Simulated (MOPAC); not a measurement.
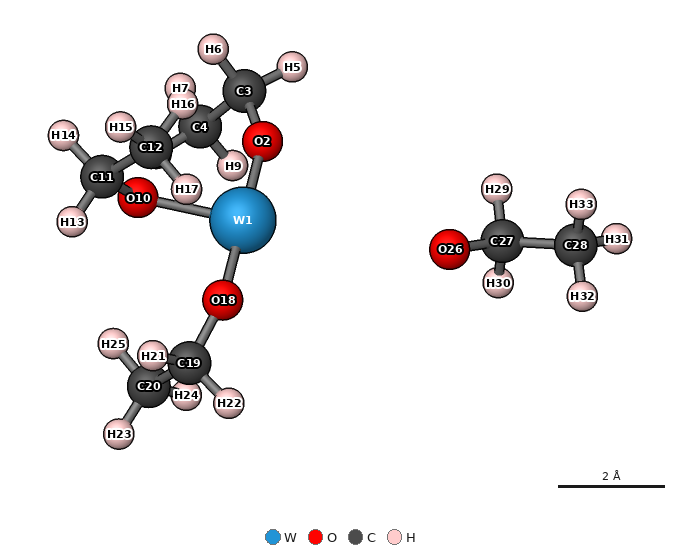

**Figure 1.** The structure (ball-and-stick view, seen at a tilt; atoms are numbered from 1 in the order of the input). Sticks mark near contacts. Bond lengths as drawn: C–C 1.53 to 1.54 Å, C–H 1.09 to 1.11 Å, C–O 1.38 to 1.39 Å and O–W 1.78 to 2.04 Å.

# Property calculation of C8H20O4W (part 1 of 3)

The run: property calculation of C8H20O4W, multiplicity 3. Method and program: PM6, unrestricted, COSMO solvent acetonitrile (MOPAC 23.2.5).

A bond length was changed on purpose from its optimised value.

**The input (input.mop)**
```
PM6 TRIPLET UHF HYPERFINE VECTORS 1SCF EPS=35.7 DISP THREADS=1 AUX(PRECISION=6)
properties of C8H20O4W

W     0.000000  0    0.000000  0    0.000000  0   0   0   0
O     1.787918  1    0.000000  0    0.000000  0   1   0   0
C     1.383722  1  150.527800  1    0.000000  0   2   1   0
C     1.530933  1  108.274970  1  -32.551100  1   3   2   1
H     1.104829  1  110.248810  1 -153.894370  1   3   2   1
H     1.103983  1  108.419880  1  119.559290  1   3   5   2
H     1.087211  1  111.393650  1   55.428430  1   4   3   6
H     1.093600  1  109.968130  1  119.285260  1   4   7   3
H     1.091099  1  109.488450  1  119.774740  1   4   7   8
O     2.041514  1   89.315540  1  -28.994340  1   1   2   3
C     1.384287  1  118.428380  1 -109.081460  1  10   1   2
C     1.542454  1  113.029910  1   21.567300  1  11  10   1
H     1.108114  1  110.053950  1 -100.184060  1  11  10   1
H     1.106438  1  107.267300  1  118.491360  1  11  13  10
H     1.090279  1  110.694830  1   53.640520  1  12  11  14
H     1.099132  1  108.710970  1  119.655110  1  12  15  11
H     1.105102  1  108.749400  1  119.439570  1  12  15  16
O     1.779235  1   90.360740  1   72.905260  1   1  10  11
C     1.379968  1  158.977040  1   44.994480  1  18   1  10
C     1.531700  1  108.120150  1   16.284100  1  19  18   1
H     1.104336  1  109.618440  1 -103.751930  1  19  18   1
H     1.104476  1  108.415880  1  120.056600  1  19  21  18
H     1.087101  1  111.454940  1  -56.735720  1  20  19  21
H     1.091918  1  109.581060  1  120.586500  1  20  23  19
H     1.092244  1  109.842840  1  119.296580  1  20  23  24
O     4.000000  1   91.470470  1 -140.199450  1   1  18  19
C     1.386359  1  126.548470  1  134.624490  1  26   1  18
C     1.533415  1  111.383220  1  170.805680  1  27  26   1
H     1.110639  1  109.852470  1 -120.708940  1  27  26  28
H     1.109056  1  107.890890  1  120.007200  1  27  29  26
H     1.087259  1  110.484240  1   58.553260  1  28  27  30
H     1.086927  1  109.274490  1  120.686460  1  28  31  27
H     1.087010  1  108.474450  1 -119.041560  1  28  32  31
```

Run on 1 thread of Arm Neoverse N1, 98 GiB of memory available, shared host.

Launched with:
```bash
mopac input.mop
```

**The program's output**
```
MOPAC v23.2.5
PM6 CALCULATION RESULTS

 *  PM6        - The PM6 Hamiltonian to be used
 *  TRIPLET    - SPIN STATE DEFINED AS A TRIPLET
 *  UHF        - UNRESTRICTED HARTREE-FOCK CALCULATION
 *  EPS=35.7   - USE COSMO IMPLICIT SOLVATION MODEL
 *  1SCF       - DO 1 SCF AND THEN STOP
 *  THREADS=1  - MULTI-THREADING NOT USED
 *  AUX        - OUTPUT AUXILIARY INFORMATION
 *  VECTORS    - FINAL EIGENVECTORS TO BE PRINTED
 *  DISP       - PRINT DISPERSION AND HYDROGEN BOND ENERGIES
 *  HYPERFINE  - HYPERFINE COUPLING CONSTANTS TO BE PRINTED
PM6 TRIPLET UHF HYPERFINE VECTORS 1SCF EPS=35.7 DISP THREADS=1 AUX(PRECISION=6)
 properties of C8H20O4W

  ATOM    CHEMICAL      BOND LENGTH      BOND ANGLE     TWIST ANGLE
 NUMBER    SYMBOL       (ANGSTROMS)      (DEGREES)       (DEGREES)
   (I)                     NA:I           NB:NA:I       NC:NB:NA:I       NA    NB    NC
     1       W          0.00000000       0.0000000       0.0000000        0     0     0
     2       O          1.78791800  *    0.0000000       0.0000000        1     0     0
     3       C          1.38372200  *  150.5278000  *    0.0000000        2     1     0
     4       C          1.53093300  *  108.2749700  *  -32.5511000  *     3     2     1
     5       H          1.10482900  *  110.2488100  * -153.8943700  *     3     2     1
     6       H          1.10398300  *  108.4198800  *  119.5592900  *     3     5     2
     7       H          1.08721100  *  111.3936500  *   55.4284300  *     4     3     6
     8       H          1.09360000  *  109.9681300  *  119.2852600  *     4     7     3
     9       H          1.09109900  *  109.4884500  *  119.7747400  *     4     7     8
    10       O          2.04151400  *   89.3155400  *  -28.9943400  *     1     2     3
    11       C          1.38428700  *  118.4283800  * -109.0814600  *    10     1     2
    12       C          1.54245400  *  113.0299100  *   21.5673000  *    11    10     1
    13       H          1.10811400  *  110.0539500  * -100.1840600  *    11    10     1
    14       H          1.10643800  *  107.2673000  *  118.4913600  *    11    13    10
    15       H          1.09027900  *  110.6948300  *   53.6405200  *    12    11    14
    16       H          1.09913200  *  108.7109700  *  119.6551100  *    12    15    11
    17       H          1.10510200  *  108.7494000  *  119.4395700  *    12    15    16
    18       O          1.77923500  *   90.3607400  *   72.9052600  *     1    10    11
    19       C          1.37996800  *  158.9770400  *   44.9944800  *    18     1    10
    20       C          1.53170000  *  108.1201500  *   16.2841000  *    19    18     1
    21       H          1.10433600  *  109.6184400  * -103.7519300  *    19    18     1
    22       H          1.10447600  *  108.4158800  *  120.0566000  *    19    21    18
    23       H          1.08710100  *  111.4549400  *  -56.7357200  *    20    19    21
    24       H          1.09191800  *  109.5810600  *  120.5865000  *    20    23    19
    25       H          1.09224400  *  109.8428400  *  119.2965800  *    20    23    24
    26       O          4.00000000  *   91.4704700  * -140.1994500  *     1    18    19
    27       C          1.38635900  *  126.5484700  *  134.6244900  *    26     1    18
    28       C          1.53341500  *  111.3832200  *  170.8056800  *    27    26     1
    29       H          1.11063900  *  109.8524700  * -120.7089400  *    27    26    28
    30       H          1.10905600  *  107.8908900  *  120.0072000  *    27    29    26
    31       H          1.08725900  *  110.4842400  *   58.5532600  *    28    27    30
    32       H          1.08692700  *  109.2744900  *  120.6864600  *    28    31    27
    33       H          1.08701000  *  108.4744500  * -119.0415600  *    28    32    31

          CARTESIAN COORDINATES

    NO.       ATOM           X           Y           Z

     1         W          0.0000      0.0000      0.0000
     2         O          1.7879      0.0000      0.0000
     3         C          2.9926      0.6808      0.0000
     4         C          2.8076      1.9838     -0.7822
     5         H          3.7834      0.0586     -0.4561
     6         H          3.2832      0.9065      1.0409
     7         H          3.6991      2.6044     -0.7354
     8         H          1.9586      2.5161     -0.3443
     9         H          2.5817      1.7491     -1.8235
    10         O          0.0244      1.7855      0.9895
    11         C         -0.3657      1.8084      2.3175
    12         C         -0.2619      0.4294      3.0007
    13         H         -1.4103      2.1685      2.4005
    14         H          0.2732      2.5239      2.8690
    15         H         -0.4883      0.5084      4.0643
    16         H          0.7632      0.0499      2.8856
    17         H         -0.9752     -0.2760      2.5371
    18         O         -1.7781      0.0387     -0.0491
    19         C         -3.0513      0.5424     -0.2210
    20         C         -2.9443      1.8459     -1.0182
    21         H         -3.5094      0.7369      0.7648
    22         H         -3.6780     -0.1915     -0.7582
    23         H         -3.9145      2.3229     -1.1324
    24         H         -2.5271      1.6248     -2.0027
    25         H         -2.2612      2.5162     -0.4918
    26         O          0.0675     -3.6610     -1.6102
    27         C          0.8902     -4.0959     -2.6378
    28         C          0.7884     -5.6136     -2.8313
    29         H          1.9455     -3.8323     -2.4133
    30         H          0.6091     -3.5970     -3.5876
    31         H          1.4386     -5.9386     -3.6399
    32         H         -0.2380     -5.8836     -3.0657
    33         H          1.0767     -6.1199     -1.9136

           Empirical Formula: C8 H20 O4 W  =    33 atoms

      MOLECULAR POINT GROUP   :   C1

 TRIPLET STATE CALCULATION

          UHF CALCULATION, NO. OF ALPHA ELECTRONS =   42
                           NO. OF BETA  ELECTRONS =   40

 -------------------------------------------------------------------------------
 PM6 TRIPLET UHF HYPERFINE VECTORS 1SCF EPS=35.7 DISP THREADS=1 AUX(PRECISION=6)
 properties of C8H20O4W

     1SCF WAS SPECIFIED, SO BFGS WAS NOT USED
     SCF FIELD WAS ACHIEVED

                              PM6 CALCULATION

          FINAL HEAT OF FORMATION =       -126.86076 KCAL/MOL =    -530.78544 KJ/MOL

          TOTAL ENERGY            =     -59627.24400 KCAL/MOL = ELECTRONIC ENERGY + CORE-CORE REPULSION + SOLVATION ENERGY
          ENERGY OF ATOMS         =      59500.38324 KCAL/MOL
                              SUM =       -126.86076 KCAL/MOL
          DISPERSION ENERGY       =          0.00000 KCAL/MOL
                              SUM =       -126.86076 KCAL/MOL = FINAL HEAT OF FORMATION

          VAN DER WAALS AREA      =        285.46 SQUARE ANGSTROMS

          TOTAL ENERGY            =      -2585.68202 EV
          ELECTRONIC ENERGY       =      -3544.18798 EV
          CORE-CORE REPULSION     =        958.50596 EV

          DIELECTRIC ENERGY       =         -0.42870 EV
          COSMO AREA              =        285.46 SQUARE ANGSTROMS
          COSMO VOLUME            =        299.68 CUBIC ANGSTROMS

          IONIZATION POTENTIAL    =          7.777535 EV
          ALPHA SOMO LUMO (EV)    =         -7.778  0.360
          BETA  SOMO LUMO (EV)    =         -8.180 -1.049
          NO. OF ALPHA ELECTRONS  =         42
          NO. OF BETA  ELECTRONS  =         40
          MOLECULAR WEIGHT        =        364.0936         POINT GROUP:  C1

          MOLECULAR DIMENSIONS (Angstroms)

            Atom       Atom       Distance
            H    31    H    14    10.73946
            H    22    H     7     7.76097
            H    15    H    23     5.88151

          SCF CALCULATIONS        =          2

          WALL-CLOCK TIME         =      0.180 SECONDS
          COMPUTATION TIME        =      0.178 SECONDS

  ATOM    CHEMICAL      BOND LENGTH      BOND ANGLE     TWIST ANGLE
 NUMBER    SYMBOL       (ANGSTROMS)      (DEGREES)       (DEGREES)
   (I)                     NA:I           NB:NA:I       NC:NB:NA:I       NA    NB    NC
     1       W          0.00000000       0.0000000       0.0000000        0     0     0
     2       O          1.78791800  *    0.0000000       0.0000000        1     0     0
     3       C          1.38372200  *  150.5278000  *    0.0000000        2     1     0
     4       C          1.53093300  *  108.2749700  *  -32.5511000  *     3     2     1
     5       H          1.10482900  *  110.2488100  * -153.8943700  *     3     2     1
     6       H          1.10398300  *  108.4198800  *  119.5592900  *     3     5     2
     7       H          1.08721100  *  111.3936500  *   55.4284300  *     4     3     6
     8       H          1.09360000  *  109.9681300  *  119.2852600  *     4     7     3
     9       H          1.09109900  *  109.4884500  *  119.7747400  *     4     7     8
    10       O          2.04151400  *   89.3155400  *  -28.9943400  *     1     2     3
    11       C          1.38428700  *  118.4283800  * -109.0814600  *    10     1     2
    12       C          1.54245400  *  113.0299100  *   21.5673000  *    11    10     1
    13       H          1.10811400  *  110.0539500  * -100.1840600  *    11    10     1
    14       H          1.10643800  *  107.2673000  *  118.4913600  *    11    13    10
    15       H          1.09027900  *  110.6948300  *   53.6405200  *    12    11    14
    16       H          1.09913200  *  108.7109700  *  119.6551100  *    12    15    11
    17       H          1.10510200  *  108.7494000  *  119.4395700  *    12    15    16
    18       O          1.77923500  *   90.3607400  *   72.9052600  *     1    10    11
    19       C          1.37996800  *  158.9770400  *   44.9944800  *    18     1    10
    20       C          1.53170000  *  108.1201500  *   16.2841000  *    19    18     1
    21       H          1.10433600  *  109.6184400  * -103.7519300  *    19    18     1
    22       H          1.10447600  *  108.4158800  *  120.0566000  *    19    21    18
    23       H          1.08710100  *  111.4549400  *  -56.7357200  *    20    19    21
    24       H          1.09191800  *  109.5810600  *  120.5865000  *    20    23    19
    25       H          1.09224400  *  109.8428400  *  119.2965800  *    20    23    24
    26       O          4.00000000  *   91.4704700  * -140.1994500  *     1    18    19
    27       C          1.38635900  *  126.5484700  *  134.6244900  *    26     1    18
    28       C          1.53341500  *  111.3832200  *  170.8056800  *    27    26     1
    29       H          1.11063900  *  109.8524700  * -120.7089400  *    27    26    28
    30       H          1.10905600  *  107.8908900  *  120.0072000  *    27    29    26
    31       H          1.08725900  *  110.4842400  *   58.5532600  *    28    27    30
    32       H          1.08692700  *  109.2744900  *  120.6864600  *    28    31    27
    33       H          1.08701000  *  108.4744500  * -119.0415600  *    28    32    31

                             CARTESIAN COORDINATES

   1    W        0.000000000     0.000000000     0.000000000
   2    O        1.787918000     0.000000000     0.000000000
   3    C        2.992578788     0.680792890     0.000000000
   4    C        2.807645781     1.983773554    -0.782174549
   5    H        3.783432571     0.058570156    -0.456109944
   6    H        3.283163943     0.906547919     1.040852246
   7    H        3.699105350     2.604367055    -0.735363200
   8    H        1.958606346     2.516095844    -0.344309299
   9    H        2.581738373     1.749126565    -1.823521590
  10    O        0.024387511     1.785518729     0.989498626
  11    C       -0.365681438     1.808384485     2.317494813
  12    C       -0.261921535     0.429398508     3.000719446
  13    H       -1.410345171     2.168522285     2.400531478
  14    H        0.273185961     2.523884854     2.868958969
  15    H       -0.488314179     0.508355679     4.064307916
  16    H        0.763188194     0.049925273     2.885648772
  17    H       -0.975224122    -0.275959370     2.537124672
  18    O       -1.778137182     0.038679732    -0.049083879
  19    C       -3.051342300     0.542360759    -0.221031054
  20    C       -2.944328991     1.845889296    -1.018192514
  21    H       -3.509408562     0.736877468     0.764817084
  22    H       -3.677983909    -0.191524592    -0.758245927
  23    H       -3.914472817     2.322933319    -1.132378948
  24    H       -2.527122863     1.624754189    -2.002734655
  25    H       -2.261247415     2.516167684    -0.491767401
  26    O        0.067520416    -3.660982353    -1.610170552
  27    C        0.890204130    -4.095860913    -2.637820016
  28    C        0.788385943    -5.613609685    -2.831296851
  29    H        1.945514961    -3.832335329    -2.413337709
  30    H        0.609100769    -3.597002398    -3.587623308
  31    H        1.438589437    -5.938569876    -3.639856326
  32    H       -0.238046059    -5.883575146    -3.065745777
  33    H        1.076686393    -6.119884905    -1.913604642

           Empirical Formula: C8 H20 O4 W  =    33 atoms

      MOLECULAR POINT GROUP   :   C1

          ALPHA EIGENVECTORS

   Root No.      34        35        36        37        38        39        40        41

                34 A      35 A      36 A      37 A      38 A      39 A      40 A      41 A

               -11.620   -11.524   -11.132   -10.878   -10.766   -10.510    -9.835    -8.600
```
